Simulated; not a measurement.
System: Nb₂O₅, space group Amm2, 7 atoms in the cell.

```cif
data_structure
_symmetry_space_group_name_H-M 'Amm2'
_symmetry_Int_Tables_number 38
_cell_length_a 3.6225
_cell_length_b 12.5420
_cell_length_c 5.6539
_cell_angle_alpha 90.000
_cell_angle_beta 90.000
_cell_angle_gamma 90.000
_cell_volume 256.88
loop_
_atom_site_label
_atom_site_type_symbol
_atom_site_symmetry_multiplicity
_atom_site_Wyckoff_symbol
_atom_site_fract_x
_atom_site_fract_y
_atom_site_fract_z
_atom_site_occupancy
Nb1 Nb 4 e 0.50000 0.85184 0.51155 1
O1 O 4 d 0.00000 0.86527 0.39547 1
O2 O 4 e 0.50000 0.78387 0.79268 1
O3 O 2 b 0.50000 0.00000 0.60058 1
```

Method: DFT PBE, scalar-relativistic, plane waves, PAW, no spin polarisation, 8×6×6 k mesh, Gaussian smearing of 0.02 eV.

Predict the main features of the band structure. The path is Γ–Y–F0|Δ0–Γ–Z–B0|G0–T–Y|Γ–S–R–Z–T.

The material is gapped. The gap along this path is 2.50 eV and indirect, from the valence-band top at Z to the conduction-band bottom at Γ; the smallest direct gap is 2.70 eV, at T. The top valence level at Z is a single band, not degenerate (spin aside). The top valence band spans 0.8 eV and the lowest conduction band 1.6 eV. The direct gaps are 3.35 eV at S, 2.71 eV at T and 3.65 eV at Z.

The structure is an invented one, so it need not be a known or stable phase.

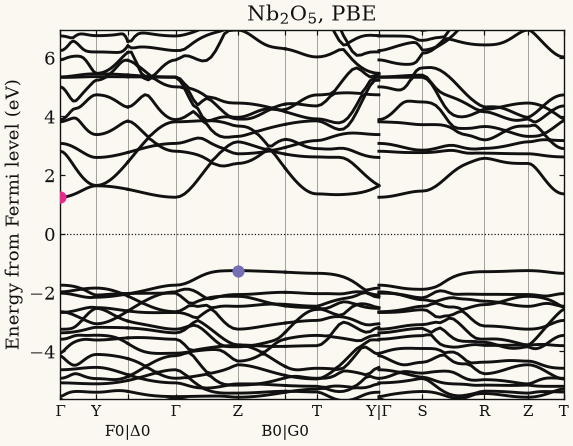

Band structure. Energies are counted from the Fermi level.

The PBE single point behind this (7 atoms in its input) took 4.5 min (wall time) on one thread of Arm Neoverse V1, with a peak memory of 0.79 GiB. Command: `dft run input.yaml --threads 1 --pin off --max-ram 2560MiB --backend cpu --events-out ev --progress --plain --runs-dir out`. The host was shared with other jobs. The program was a development build.
